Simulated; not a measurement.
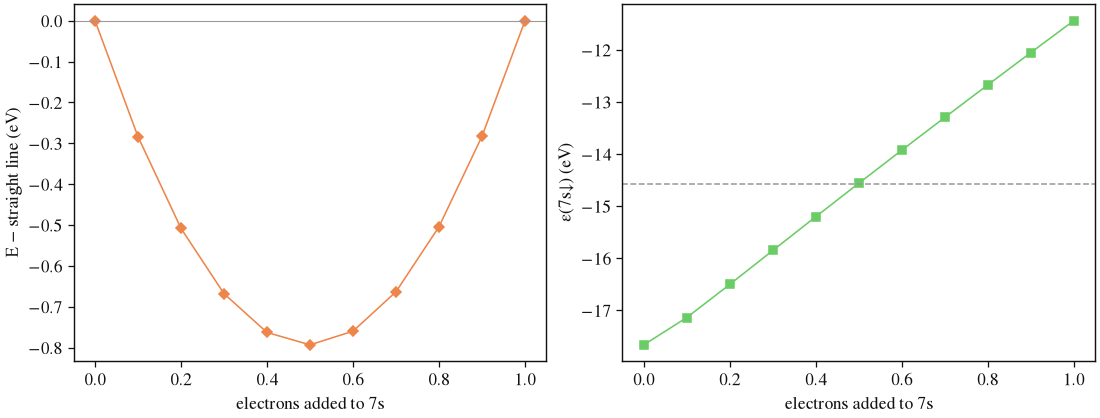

All numbers are computed, not measured: scalar-relativistic Kohn-Sham, PBE, spin-polarised, spherical densities, finite nucleus (the in-house radial solver). The occupation of the 7s shell is varied from Lr²⁺ ([Rn] 5f14 7s1 (high spin)) to Lr⁺ ([Rn] 5f14 7s2), with spherical fractional occupations. The plot shows the total energy less the straight line between the end points, and the eigenvalue of 7s↓ (the dashed line is minus the energy to take the whole electron out).

What does the shape say about the method?

The curve is convex (below the straight line), with the largest deviation among the points computed, −0.79 eV, at 0.5. The end points differ by 14.6 eV, the energy to take the electron out. The eigenvalue, which is the slope of the energy (Janak's theorem), moves from −17.7 eV at 0 to −11.4 eV at 1; for a straight line it would stay constant, and a parabola would sag by an eighth of this change, scaled to a whole electron, 0.78 eV. Convexity is the delocalisation error: fractional charges are too low in energy.

Cost: 11 timed runs behind this took 0.45 to 0.47 s of wall time each (median 0.46 s), on one thread (processor not recorded).
